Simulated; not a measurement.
A series of calculations on C₃H₉BFN

## 1. Relaxation

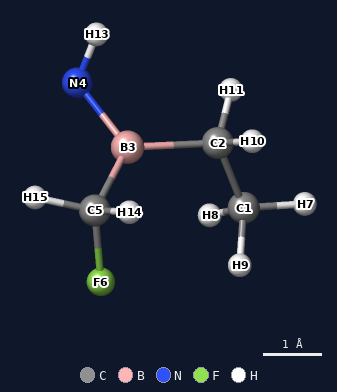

This is the input geometry for a relaxation of C₃H₉BFN. Style: ball-and-stick. Shown at a tilt.

The run was meant to prepare an end point of a later path (torsion) calculation, from a guessed geometry; whether the relaxed structure still is that end point isn't judged here.

These are results of RKS B3LYP/STO-3G, not measurements.

The input:
```yaml
crystal:
  periodic: [false, false, false]
  atoms:
    - { symbol: C, position_ang: [-0.544, 0.929, 1.4738] }
    - { symbol: C, position_ang: [0.4046, -0.075, 0.981] }
    - { symbol: B, position_ang: [0.1139, -0.4969, -0.5534] }
    - { symbol: "N", position_ang: [-0.1511, -1.9269, -0.8744] }
    - { symbol: C, position_ang: [0.3788, 0.5316, -1.7429] }
    - { symbol: F, position_ang: [-0.5674, 1.5615, -1.6644] }
    - { symbol: H, position_ang: [-0.3926, 1.1836, 2.543] }
    - { symbol: H, position_ang: [-1.595, 0.6222, 1.3309] }
    - { symbol: H, position_ang: [-0.4612, 1.9411, 0.9439] }
    - { symbol: H, position_ang: [1.442, 0.3302, 1.0975] }
    - { symbol: H, position_ang: [0.3153, -0.9711, 1.6496] }
    - { symbol: H, position_ang: [-1.089, -2.1468, -0.3397] }
    - { symbol: H, position_ang: [0.4739, -2.5245, -0.4922] }
    - { symbol: H, position_ang: [1.3673, 0.9884, -1.6267] }
    - { symbol: H, position_ang: [0.2827, 0.0027, -2.6967] }
basis:
  gaussian: { orbitals: STO-3G }
hamiltonian:
  xc: b3lyp
relax:
  f_tol: 0.015
  max_steps: 40
```

Command:
```bash
dft run input.yaml --threads 1 --pin off --max-ram 2048MiB --backend cpu --events-out ev --progress --plain --runs-dir out
```

Where does the relaxation end?

Answer. After 19 geometry steps the energy has fallen by 250.2 kJ/mol. The largest force component goes from 6.8 to 0.014 eV/Å. The largest move after the best rigid fit is that of H13, 1.32 Å. Largest moves by element: H 1.32 Å, F 0.84 Å, N 0.23 Å, C 0.21 Å, B 0.21 Å. Near-neighbour distances that change, for instance: B3–N4 1.489 → 1.389 Å, C1–C2 1.467 → 1.564 Å, N4–H13 0.945 → 1.041 Å, N4–H12 1.102 → 1.040 Å. Bond angles that change, for instance: B3–N4–H12 103.8° → 123.5°, B3–N4–H13 113.7° → 124.5°, H12–N4–H13 103.9° → 112.0°. Among other motions, groups turn about B3–C5 by about 45°.

Step by step:

| step | E − E(0), kJ/mol | largest force component, eV/Å |
| --- | --- | --- |
| 0 | 0.00 | 6.8242 |
| 1 | -69.32 | 1.7243 |
| 2 | -83.94 | 0.4351 |
| 3 | -94.89 | 1.6934 |
| 4 | -114.23 | 2.2633 |
| 5 | -140.14 | 1.9850 |
| 6 | -172.58 | 1.9727 |
| 7 | -198.39 | 1.5375 |
| 8 | -219.87 | 1.6222 |
| 9 | -239.34 | 0.6449 |
| 10 | -243.90 | 0.8018 |
| 11 | -248.61 | 0.4132 |
| 12 | -248.87 | 0.6788 |
| 13 | -249.81 | 0.1014 |
| 14 | -250.06 | 0.0748 |
| 15 | -250.14 | 0.0959 |
| 16 | -250.16 | 0.0588 |
| 17 | -250.19 | 0.0204 |
| 18 | -250.20 | 0.0143 |
| 19 | -250.21 | 0.0139 |

Final geometry:

```xyz
15

C    -0.6869    1.0709    1.4076
C     0.3173   -0.0950    1.1271
B     0.2138   -0.5753   -0.3866
N     0.0115   -1.9124   -0.7056
C     0.3618    0.4877   -1.5978
F     0.0979    1.8386   -1.2257
H    -0.4846    1.5554    2.3753
H    -1.7244    0.7030    1.4170
H    -0.5844    1.8091    0.5920
H     1.3374    0.2890    1.3103
H     0.1561   -0.9169    1.8449
H    -0.0701   -2.6669    0.0062
H    -0.0690   -2.2808   -1.6756
H     1.4047    0.4293   -2.0046
H    -0.3027    0.2134   -2.4553
```

After the run, drawn alike:

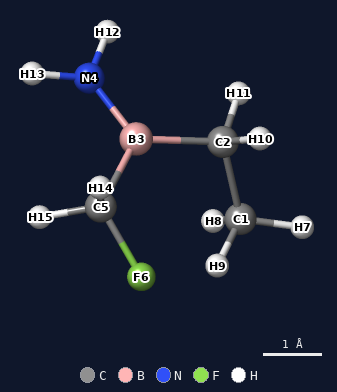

Limits of the set-up: STO-3G is a minimal basis, so the numbers are rough.

## 2. Relaxation

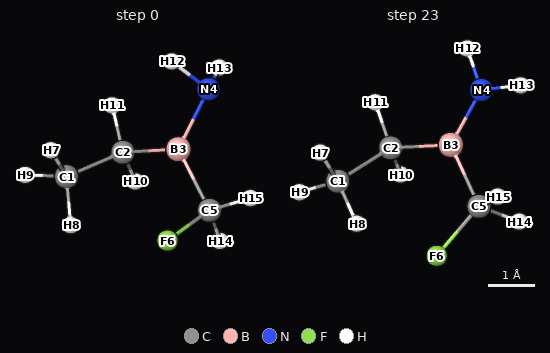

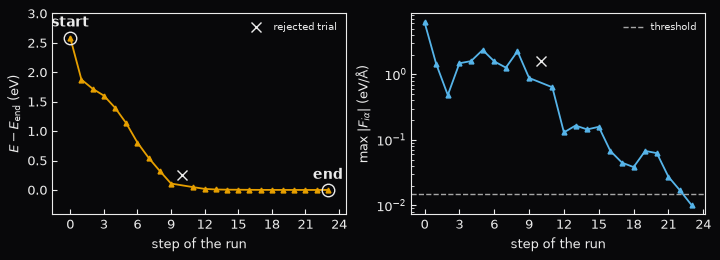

First and last geometry of a relaxation of C3H9BFN, with the history of the run. A ball-and-stick model, seen at a tilt.

The run was meant to prepare an end point of a later path (torsion) calculation, from a guessed geometry; whether the relaxed structure still is that end point isn't judged here.

Computed with RKS B3LYP/STO-3G. Settings: no spin polarisation; force threshold 0.015 eV/Å; at most 40 steps.

> Did the run converge, and what did it change?

It converged. H13 moves most after the best rigid fit: 1.32 Å. Largest moves by element: H 1.32 Å, F 0.88 Å, N 0.25 Å, B 0.22 Å, C 0.21 Å. Among the contacts that change: B3–N4 1.489 → 1.390 Å, C1–C2 1.467 → 1.564 Å, N4–H13 0.945 → 1.041 Å, N4–H12 1.102 → 1.040 Å. Bond angles that change, for instance: B3–N4–H12 103.8° → 123.6°, B3–N4–H13 113.7° → 124.4°, H12–N4–H13 103.9° → 112.0°. Among other motions, groups turn about B3–C5 by about 45°. Over 22 accepted moves (23 points after the start) the energy falls by 2.590 eV. Largest force component: 6.2 eV/Å at the start, 0.01 eV/Å at the end. The line search rejected the trial step at point 10 of the run, counted from 0.

Limits of the set-up: STO-3G is a minimal basis, so the numbers are rough.

## 3. Path

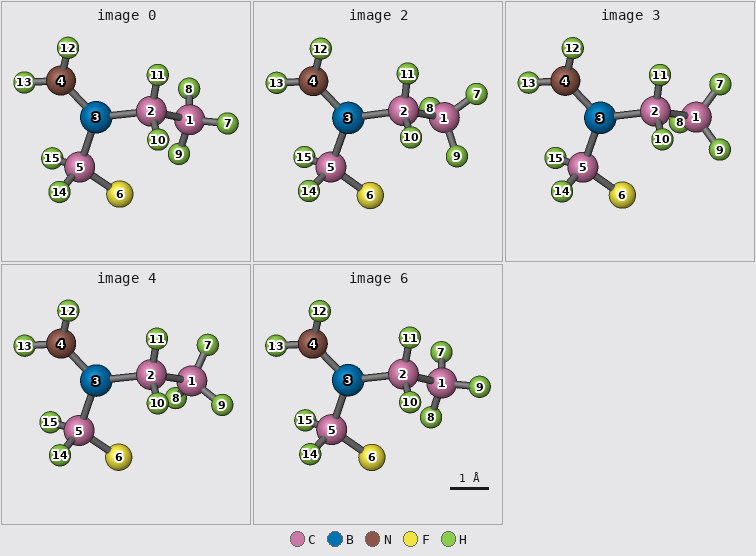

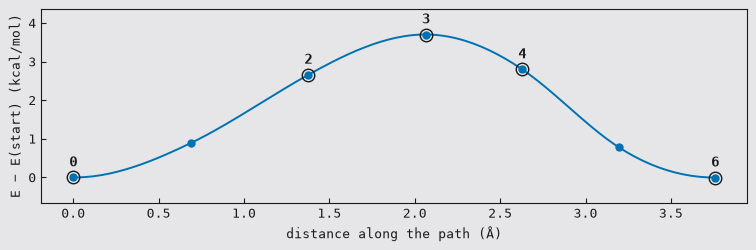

A search for the minimum-energy path of C$_{3}$H$_{9}$BFN by the nudged elastic band. Images are numbered from 0 (start) to 6 (end). The picture is a ball-and-stick view, seen at a tilt.

Theory: RKS B3LYP/STO-3G. Settings: 5 movable images; climbing image; force threshold 0.05 eV/Å; iteration limit 50; starting path by image-dependent pair potential.

**Read off the barrier and say what moves.**

The motion is a rotation about the C1–C2 bond by about 120°. No bond forms or breaks between the ends. Bond angles that change up to the highest image, for instance: C2–C1–H9 107.8° → 111.0°, C1–C2–B3 110.7° → 113.6°. The barrier is about 3.70 kcal/mol in both directions, with image 3 at the top; the ends have the same energy. The band converged in 7 iterations. The largest component of the band force went from 0.87 to 0.02 eV/Å. The climbing image converged on the top of the path. Its vibrational analysis gives 2 imaginary modes over 30i cm⁻¹, so it isn't confirmed as a transition state.

Limits of the set-up: STO-3G is a minimal basis, so the numbers are rough.

Wall times: B3LYP/STO-3G relaxation (2 runs, 15 atoms), 93 s to 1.8 min each; B3LYP/STO-3G path search (15 atoms), 2.6 min; B3LYP/STO-3G vibrational analysis, 4.4 min. They ran on one thread of Intel Xeon Platinum 8375C (Ice Lake). Each time covers all that its run computed. The hosts were shared, so the times are rough. The program was a development build.
